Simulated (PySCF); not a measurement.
# CuN₄H₁₂ (+2): ligand-field states

What do calculations give for the ligand-field states of CuN₄H₁₂ (+2)?

Programs: PySCF 2.14.0, with routines of our own; each step states its level. All values are computed. Atoms count from 0.

### 1 The starting structure

17 atoms, charge 2, states of the metal's open shell are computed; geometry from: model geometry, bond lengths from ionic radii.

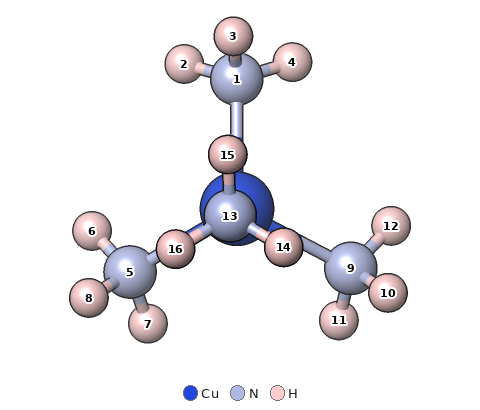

The starting geometry (copper blue, nitrogen light blue, hydrogen pink); sticks join atoms by distance alone.

### 2 Ligand-field states: state-averaged CASSCF

What the job is given:

```
{"job": {"kind": "lf", "basis": {"metal": "x2c-TZVPall", "ligand": "x2c-SVPall"}, "nevpt": true}, "charge": 2, "metal": "Cu", "open_shell": "d9"}
Cu     0.000000     0.000000     0.000000
N      1.177794     1.177794     1.177795
H      1.018440     1.018440     2.172587
H      2.172587     1.018440     1.018441
H      1.018440     2.172587     1.018441
N     -1.177794    -1.177794     1.177795
H     -1.018440    -1.018440     2.172587
H     -2.172587    -1.018440     1.018441
H     -1.018440    -2.172587     1.018441
N     -1.177794     1.177794    -1.177795
H     -1.018440     1.018440    -2.172587
H     -2.172587     1.018440    -1.018441
H     -1.018440     2.172587    -1.018441
N      1.177794    -1.177794    -1.177795
H      1.018440    -1.018440    -2.172587
H      2.172587    -1.018440    -1.018441
H      1.018440    -2.172587    -1.018441
```

Method: state-averaged CASSCF of the metal d shell, SC-NEVPT2 on the averaged canonical orbitals, state-interaction spin-orbit coupling.

Command:

```
> OMP_NUM_THREADS=1 python lf_run.py task.json out
```

This one command runs all jobs of the session in turn.

What it wrote:

```text
basis functions 164, electrons 67, active (9e, 5o)
stage 1: DIIS on the effective Fock matrix, level shift 0.30
cycle   1  E = -1876.9911016632  dE = -1.877e+03  max|g| = 1.021e+00
cycle   2  E = -1877.2901124271  dE = -2.990e-01  max|g| = 8.748e-01
cycle   3  E = -1877.1825665051  dE =  1.075e-01  max|g| = 7.732e-01
cycle   4  E = -1877.4487088380  dE = -2.661e-01  max|g| = 8.127e-02
cycle   5  E = -1877.4346146984  dE =  1.409e-02  max|g| = 7.379e-02
cycle   6  E = -1877.4228847797  dE =  1.173e-02  max|g| = 7.982e-02
cycle   7  E = -1877.4310667471  dE = -8.182e-03  max|g| = 7.191e-02
cycle   8  E = -1877.4557187725  dE = -2.465e-02  max|g| = 4.769e-02
cycle   9  E = -1877.4692406130  dE = -1.352e-02  max|g| = 3.395e-02
cycle  10  E = -1877.4399966678  dE =  2.924e-02  max|g| = 7.407e-02
cycle  11  E = -1877.3486365527  dE =  9.136e-02  max|g| = 2.209e-01
cycle  12  E = -1877.2537439833  dE =  9.489e-02  max|g| = 3.356e-01
cycle  13  E = -1877.1795553657  dE =  7.419e-02  max|g| = 4.022e-01
cycle  14  E = -1877.2318766274  dE = -5.232e-02  max|g| = 2.751e-01
cycle  15  E = -1877.3497754477  dE = -1.179e-01  max|g| = 1.281e-01
stage 2: quasi-Newton rotations from the point of smallest gradient
cycle  17  E = -1877.4785889384  dE = -9.348e-03  max|g| = 2.469e-02
cycle  18  E = -1877.4790632646  dE = -4.743e-04  max|g| = 1.842e-02
cycle  19  E = -1877.4791609221  dE = -9.766e-05  max|g| = 5.024e-03
cycle  20  E = -1877.4791755257  dE = -1.460e-05  max|g| = 2.601e-04
cycle  21  E = -1877.4791757024  dE = -1.767e-07  max|g| = 9.595e-05
cycle  22  E = -1877.4791757091  dE = -6.788e-09  max|g| = 1.725e-05
cycle  23  E = -1877.4791757101  dE = -9.381e-10  max|g| = 5.930e-06
converged average energy = -1877.4791757101

 mult deg   label        CASSCF/cm-1   NEVPT2/cm-1
   2   3   2T2                 0.0           0.0
   2   2   2E               3475.0        5274.4

spin-orbit levels / cm-1
      0.00  x2  2T2 1.00
    987.66  x4  2T2 0.96 2E 0.04
   6248.78  x4  2E 0.96 2T2 0.04
```

Wall time 9.9 s (1 thread of Arm Neoverse V1, shared host); peak memory 0.36 GiB.

In short:

```
             quantity     value
spin-orbit constant ζ  797 cm⁻¹
```

Powder susceptibility:

```
T (K)  χT (cm³ K/mol)  μ(eff)
    2           0.332    1.63
    5           0.336    1.64
   10           0.343    1.66
   20           0.356    1.69
   30           0.369    1.72
   50           0.396    1.78
   75           0.430    1.85
  100           0.463    1.92
  150           0.530    2.06
  200           0.596    2.18
  250           0.659    2.29
  300           0.716    2.39
```

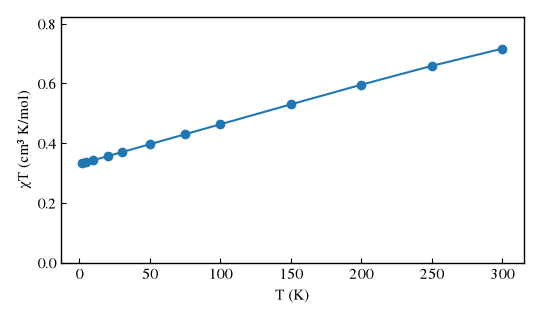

χT against temperature.

### 3 Ligand-field states: state-averaged CASSCF (angle to the S4 axis at 45°)

What the job is given:

```
{"job": {"kind": "lf", "basis": {"metal": "x2c-TZVPall", "ligand": "x2c-SVPall"}, "nevpt": true, "reuse": true}, "charge": 2, "metal": "Cu", "open_shell": "d9"}
Cu     0.000000     0.000000     0.000000
N      1.020000     1.020000     1.442498
H      0.743990     0.743990     2.384855
H      2.027831     0.873684     1.385334
H      0.873684     2.027831     1.385334
N     -1.020000    -1.020000     1.442498
H     -0.743990    -0.743990     2.384855
H     -2.027831    -0.873684     1.385334
H     -0.873684    -2.027831     1.385334
N     -1.020000     1.020000    -1.442498
H     -0.743990     0.743990    -2.384855
H     -2.027831     0.873684    -1.385334
H     -0.873684     2.027831    -1.385334
N      1.020000    -1.020000    -1.442498
H      0.743990    -0.743990    -2.384855
H      2.027831    -0.873684    -1.385334
H      0.873684    -2.027831    -1.385334
```

Method: state-averaged CASSCF of the metal d shell, SC-NEVPT2 on the averaged canonical orbitals, state-interaction spin-orbit coupling.

What it wrote:

```text
basis functions 164, electrons 67, active (9e, 5o)
start from the orbitals of the previous structure
stage 1: DIIS on the effective Fock matrix, level shift 0.30
cycle   1  E = -1872.8510970987  dE = -1.873e+03  max|g| = 2.436e+00
cycle   2  E = -1877.0814647040  dE = -4.230e+00  max|g| = 5.263e-01
cycle   3  E = -1877.4007469289  dE = -3.193e-01  max|g| = 1.407e-01
cycle   4  E = -1877.3669170009  dE =  3.383e-02  max|g| = 2.135e-01
cycle   5  E = -1877.3764769397  dE = -9.560e-03  max|g| = 8.214e-02
cycle   6  E = -1877.4423360476  dE = -6.586e-02  max|g| = 7.065e-02
cycle   7  E = -1877.4571882301  dE = -1.485e-02  max|g| = 6.219e-02
cycle   8  E = -1877.4538133729  dE =  3.375e-03  max|g| = 3.092e-02
cycle   9  E = -1877.4397186625  dE =  1.409e-02  max|g| = 4.879e-02
cycle  10  E = -1877.4216462878  dE =  1.807e-02  max|g| = 5.874e-02
cycle  11  E = -1877.3973521097  dE =  2.429e-02  max|g| = 9.018e-02
cycle  12  E = -1877.3683457309  dE =  2.901e-02  max|g| = 1.368e-01
cycle  13  E = -1877.3249902738  dE =  4.336e-02  max|g| = 2.022e-01
cycle  14  E = -1877.2809930155  dE =  4.400e-02  max|g| = 2.642e-01
cycle  15  E = -1877.2126889474  dE =  6.830e-02  max|g| = 3.579e-01
stage 2: quasi-Newton rotations from the point of smallest gradient
cycle  17  E = -1877.4630622539  dE = -9.249e-03  max|g| = 1.226e-02
cycle  18  E = -1877.4639535090  dE = -8.913e-04  max|g| = 1.865e-02
cycle  19  E = -1877.4640405320  dE = -8.702e-05  max|g| = 1.169e-02
cycle  20  E = -1877.4640761222  dE = -3.559e-05  max|g| = 5.657e-04
cycle  21  E = -1877.4640768127  dE = -6.906e-07  max|g| = 1.472e-04
cycle  22  E = -1877.4640768639  dE = -5.120e-08  max|g| = 3.217e-05
cycle  23  E = -1877.4640768702  dE = -6.246e-09  max|g| = 1.140e-05
cycle  24  E = -1877.4640768706  dE = -4.272e-10  max|g| = 2.258e-06
converged average energy = -1877.4640768706

 mult deg   label        CASSCF/cm-1   NEVPT2/cm-1
   2   2   2E                  0.0           0.0
   2   1   2B2              3463.9        4902.1
   2   1   2A1              3876.2        6107.3
   2   1   2B1              5137.8        7450.4

spin-orbit levels / cm-1
      0.00  x2  2E 0.99
    709.83  x2  2E 0.97
   5179.34  x2  2B2 0.91 2B1 0.09
   6751.03  x2  2A1 0.97
   8221.53  x2  2B1 0.91 2B2 0.08
```

It took 8.3 s on 1 thread of Arm Neoverse V1, shared host; peak memory 0.37 GiB.

In short:

```
             quantity     value
spin-orbit constant ζ  798 cm⁻¹
```

Powder susceptibility:

```
T (K)  χT (cm³ K/mol)  μ(eff)
    2           0.445    1.89
   20           0.461    1.92
  100           0.533    2.06
  300           0.687    2.34
```

### 4 Ligand-field states: state-averaged CASSCF (angle to the S4 axis at 50°)

What the job is given:

```
{"job": {"kind": "lf", "basis": {"metal": "x2c-TZVPall", "ligand": "x2c-SVPall"}, "nevpt": true, "reuse": true}, "charge": 2, "metal": "Cu", "open_shell": "d9"}
Cu     0.000000     0.000000     0.000000
N      1.105017     1.105017     1.311287
H      0.888134     0.888134     2.284078
H      2.107687     0.953540     1.201247
H      0.953540     2.107687     1.201247
N     -1.105017    -1.105017     1.311287
H     -0.888134    -0.888134     2.284078
H     -2.107687    -0.953540     1.201247
H     -0.953540    -2.107687     1.201247
N     -1.105017     1.105017    -1.311287
H     -0.888134     0.888134    -2.284078
H     -2.107687     0.953540    -1.201247
H     -0.953540     2.107687    -1.201247
N      1.105017    -1.105017    -1.311287
H      0.888134    -0.888134    -2.284078
H      2.107687    -0.953540    -1.201247
H      0.953540    -2.107687    -1.201247
```

Method: state-averaged CASSCF of the metal d shell, SC-NEVPT2 on the averaged canonical orbitals, state-interaction spin-orbit coupling.

What it wrote:

```text
basis functions 164, electrons 67, active (9e, 5o)
start from the orbitals of the previous structure
stage 1: DIIS on the effective Fock matrix, level shift 0.30
cycle   1  E = -1875.9458704931  dE = -1.876e+03  max|g| = 1.445e+00
cycle   2  E = -1877.3511912172  dE = -1.405e+00  max|g| = 3.240e-01
cycle   3  E = -1877.4561196885  dE = -1.049e-01  max|g| = 1.262e-01
cycle   4  E = -1877.4354489635  dE =  2.067e-02  max|g| = 8.720e-02
cycle   5  E = -1877.4320642665  dE =  3.385e-03  max|g| = 8.099e-02
cycle   6  E = -1877.4633489147  dE = -3.128e-02  max|g| = 5.571e-02
cycle   7  E = -1877.4749810412  dE = -1.163e-02  max|g| = 2.668e-02
cycle   8  E = -1877.4716743135  dE =  3.307e-03  max|g| = 2.326e-02
cycle   9  E = -1877.4672729286  dE =  4.401e-03  max|g| = 4.805e-02
cycle  10  E = -1877.4564870028  dE =  1.079e-02  max|g| = 7.065e-02
cycle  11  E = -1877.4294856366  dE =  2.700e-02  max|g| = 9.316e-02
cycle  12  E = -1877.3932027216  dE =  3.628e-02  max|g| = 1.288e-01
cycle  13  E = -1877.3449023811  dE =  4.830e-02  max|g| = 1.830e-01
cycle  14  E = -1877.3392859651  dE =  5.616e-03  max|g| = 1.749e-01
cycle  15  E = -1877.3175921758  dE =  2.169e-02  max|g| = 2.070e-01
stage 2: quasi-Newton rotations from the point of smallest gradient
cycle  17  E = -1877.4760722328  dE = -4.398e-03  max|g| = 1.198e-02
cycle  18  E = -1877.4762201048  dE = -1.479e-04  max|g| = 1.600e-02
cycle  19  E = -1877.4762924879  dE = -7.238e-05  max|g| = 2.110e-03
cycle  20  E = -1877.4762950849  dE = -2.597e-06  max|g| = 1.782e-04
cycle  21  E = -1877.4762951736  dE = -8.871e-08  max|g| = 5.564e-05
cycle  22  E = -1877.4762951850  dE = -1.140e-08  max|g| = 1.595e-05
cycle  23  E = -1877.4762951861  dE = -1.045e-09  max|g| = 3.024e-06
converged average energy = -1877.4762951861

 mult deg   label        CASSCF/cm-1   NEVPT2/cm-1
   2   2   2E                  0.0           0.0
   2   1   2B2              1855.6        2609.1
   2   1   2A1              3766.4        5802.0
   2   1   2B1              4366.2        6425.1

spin-orbit levels / cm-1
      0.00  x2  2E 0.97
    737.89  x2  2E 0.97
   3028.13  x2  2B2 0.93 2B1 0.05
   6492.00  x2  2A1 0.97
   7167.04  x2  2B1 0.95 2B2 0.04
```

Run time: 8.2 s. Hardware: 1 thread of Arm Neoverse V1, shared host; peak memory 0.37 GiB.

From this job:

```
             quantity     value
spin-orbit constant ζ  798 cm⁻¹
```

Powder susceptibility:

```
T (K)  χT (cm³ K/mol)  μ(eff)
    2           0.436    1.87
   20           0.454    1.90
  100           0.532    2.06
  300           0.703    2.37
```

### 5 Ligand-field states: state-averaged CASSCF (angle to the S4 axis at 60°)

What the job is given:

```
{"job": {"kind": "lf", "basis": {"metal": "x2c-TZVPall", "ligand": "x2c-SVPall"}, "nevpt": true, "reuse": true}, "charge": 2, "metal": "Cu", "open_shell": "d9"}
Cu     0.000000     0.000000     0.000000
N      1.249240     1.249240     1.020000
H      1.155098     1.155098     2.031274
H      2.231932     1.077785     0.807116
H      1.077785     2.231932     0.807116
N     -1.249240    -1.249240     1.020000
H     -1.155098    -1.155098     2.031274
H     -2.231932    -1.077785     0.807116
H     -1.077785    -2.231932     0.807116
N     -1.249240     1.249240    -1.020000
H     -1.155098     1.155098    -2.031274
H     -2.231932     1.077785    -0.807116
H     -1.077785     2.231932    -0.807116
N      1.249240    -1.249240    -1.020000
H      1.155098    -1.155098    -2.031274
H      2.231932    -1.077785    -0.807116
H      1.077785    -2.231932    -0.807116
```

Level: state-averaged CASSCF of the metal d shell, SC-NEVPT2 on the averaged canonical orbitals, state-interaction spin-orbit coupling.

What it wrote:

```text
basis functions 164, electrons 67, active (9e, 5o)
start from the orbitals of the previous structure
stage 1: DIIS on the effective Fock matrix, level shift 0.30
cycle   1  E = -1872.9148983958  dE = -1.873e+03  max|g| = 2.583e+00
cycle   2  E = -1877.0836967355  dE = -4.169e+00  max|g| = 5.183e-01
cycle   3  E = -1877.4172072137  dE = -3.335e-01  max|g| = 1.436e-01
cycle   4  E = -1877.4190991579  dE = -1.892e-03  max|g| = 1.602e-01
cycle   5  E = -1877.4415794368  dE = -2.248e-02  max|g| = 5.725e-02
cycle   6  E = -1877.4685790902  dE = -2.700e-02  max|g| = 3.300e-02
cycle   7  E = -1877.4728865545  dE = -4.307e-03  max|g| = 3.588e-02
cycle   8  E = -1877.4759898829  dE = -3.103e-03  max|g| = 1.080e-02
cycle   9  E = -1877.4750503280  dE =  9.396e-04  max|g| = 2.341e-02
cycle  10  E = -1877.4748009716  dE =  2.494e-04  max|g| = 2.214e-02
cycle  11  E = -1877.4738241796  dE =  9.768e-04  max|g| = 1.781e-02
cycle  12  E = -1877.4694172186  dE =  4.407e-03  max|g| = 3.586e-02
cycle  13  E = -1877.4530870739  dE =  1.633e-02  max|g| = 6.280e-02
cycle  14  E = -1877.4048740048  dE =  4.821e-02  max|g| = 1.362e-01
cycle  15  E = -1877.3118309769  dE =  9.304e-02  max|g| = 2.679e-01
stage 2: quasi-Newton rotations from the point of smallest gradient
cycle  17  E = -1877.4764185619  dE = -4.287e-04  max|g| = 1.724e-02
cycle  18  E = -1877.4764986306  dE = -8.007e-05  max|g| = 7.025e-03
cycle  19  E = -1877.4765164869  dE = -1.786e-05  max|g| = 4.795e-04
cycle  20  E = -1877.4765170299  dE = -5.430e-07  max|g| = 1.814e-04
cycle  21  E = -1877.4765171087  dE = -7.878e-08  max|g| = 3.284e-05
cycle  22  E = -1877.4765171098  dE = -1.175e-09  max|g| = 1.072e-05
cycle  23  E = -1877.4765171100  dE = -1.749e-10  max|g| = 2.111e-06
converged average energy = -1877.4765171100

 mult deg   label        CASSCF/cm-1   NEVPT2/cm-1
   2   1   2B2                 0.0           0.0
   2   2   2E               2397.0        3362.4
   2   1   2B1              4739.6        7183.0
   2   1   2A1              5353.7        7785.5

spin-orbit levels / cm-1
      0.00  x2  2B2 0.97
   3124.32  x2  2E 0.96
   3696.13  x2  2E 0.95 2A1 0.05
   7526.63  x2  2B1 0.97
   8177.27  x2  2A1 0.95 2E 0.05
```

Wall time 8.2 s (1 thread of Arm Neoverse V1, shared host); peak memory 0.37 GiB.

In short:

```
             quantity     value
spin-orbit constant ζ  798 cm⁻¹
```

Powder susceptibility:

```
T (K)  χT (cm³ K/mol)  μ(eff)
    2           0.552    2.10
   20           0.556    2.11
  100           0.570    2.14
  300           0.608    2.20
```

### 6 Ligand-field states: state-averaged CASSCF (angle to the S4 axis at 65°)

What the job is given:

```
{"job": {"kind": "lf", "basis": {"metal": "x2c-TZVPall", "ligand": "x2c-SVPall"}, "nevpt": true, "reuse": true}, "charge": 2, "metal": "Cu", "open_shell": "d9"}
Cu     0.000000     0.000000     0.000000
N      1.307347     1.307347     0.862141
H      1.275887     1.275887     1.881170
H      2.275376     1.121229     0.600072
H      1.121229     2.275376     0.600072
N     -1.307347    -1.307347     0.862141
H     -1.275887    -1.275887     1.881170
H     -2.275376    -1.121229     0.600072
H     -1.121229    -2.275376     0.600072
N     -1.307347     1.307347    -0.862141
H     -1.275887     1.275887    -1.881170
H     -2.275376     1.121229    -0.600072
H     -1.121229     2.275376    -0.600072
N      1.307347    -1.307347    -0.862141
H      1.275887    -1.275887    -1.881170
H      2.275376    -1.121229    -0.600072
H      1.121229    -2.275376    -0.600072
```

Method: state-averaged CASSCF of the metal d shell, SC-NEVPT2 on the averaged canonical orbitals, state-interaction spin-orbit coupling.

What it wrote:

```text
basis functions 164, electrons 67, active (9e, 5o)
start from the orbitals of the previous structure
stage 1: DIIS on the effective Fock matrix, level shift 0.30
cycle   1  E = -1876.0547604361  dE = -1.876e+03  max|g| = 1.529e+00
cycle   2  E = -1877.3561544616  dE = -1.301e+00  max|g| = 3.129e-01
cycle   3  E = -1877.4517919499  dE = -9.564e-02  max|g| = 7.517e-02
cycle   4  E = -1877.3620526633  dE =  8.974e-02  max|g| = 1.274e-01
cycle   5  E = -1877.3124420439  dE =  4.961e-02  max|g| = 1.569e-01
cycle   6  E = -1877.2942680324  dE =  1.817e-02  max|g| = 1.665e-01
cycle   7  E = -1877.2925328823  dE =  1.735e-03  max|g| = 1.775e-01
cycle   8  E = -1877.2644760333  dE =  2.806e-02  max|g| = 1.908e-01
cycle   9  E = -1877.2448933684  dE =  1.958e-02  max|g| = 2.282e-01
cycle  10  E = -1877.2687902698  dE = -2.390e-02  max|g| = 1.565e-01
cycle  11  E = -1877.2942565147  dE = -2.547e-02  max|g| = 1.143e-01
cycle  12  E = -1877.3290091945  dE = -3.475e-02  max|g| = 7.808e-02
cycle  13  E = -1877.3769766889  dE = -4.797e-02  max|g| = 6.782e-02
cycle  14  E = -1877.3739823213  dE =  2.994e-03  max|g| = 6.847e-02
cycle  15  E = -1877.3753697662  dE = -1.387e-03  max|g| = 7.381e-02
stage 2: quasi-Newton rotations from the point of smallest gradient
cycle  17  E = -1877.4189849405  dE = -4.201e-02  max|g| = 8.194e-02
cycle  18  E = -1877.4495526974  dE = -3.057e-02  max|g| = 6.962e-02
cycle  20  E = -1877.4666457963  dE = -1.709e-02  max|g| = 3.075e-02
cycle  21  E = -1877.4683140006  dE = -1.668e-03  max|g| = 6.313e-02
cycle  23  E = -1877.4689987467  dE = -6.847e-04  max|g| = 6.822e-02
cycle  24  E = -1877.4702221881  dE = -1.223e-03  max|g| = 6.611e-03
cycle  25  E = -1877.4702275233  dE = -5.335e-06  max|g| = 6.163e-04
cycle  26  E = -1877.4702277247  dE = -2.014e-07  max|g| = 1.606e-04
cycle  27  E = -1877.4702277372  dE = -1.248e-08  max|g| = 3.653e-05
cycle  28  E = -1877.4702277381  dE = -9.220e-10  max|g| = 6.685e-06
converged average energy = -1877.4702277381

 mult deg   label        CASSCF/cm-1   NEVPT2/cm-1
   2   1   2B2                 0.0           0.0
   2   2   2E               4907.9        6885.3
   2   1   2B1              6094.9        9218.0
   2   1   2A1              7233.4       10303.8

spin-orbit levels / cm-1
      0.00  x2  2B2 0.99
   6509.52  x2  2E 0.95 2B1 0.05
   7098.95  x2  2E 0.92 2A1 0.08
   9524.83  x2  2B1 0.95 2E 0.04
  10701.30  x2  2A1 0.92 2E 0.08
```

It took 9.1 s on 1 thread of Arm Neoverse V1, shared host; peak memory 0.37 GiB.

Key values:

```
             quantity     value
spin-orbit constant ζ  798 cm⁻¹
```

Powder susceptibility:

```
T (K)  χT (cm³ K/mol)  μ(eff)
    2           0.503    2.00
   20           0.505    2.01
  100           0.513    2.03
  300           0.535    2.07
```

[end of part 1 of 2]
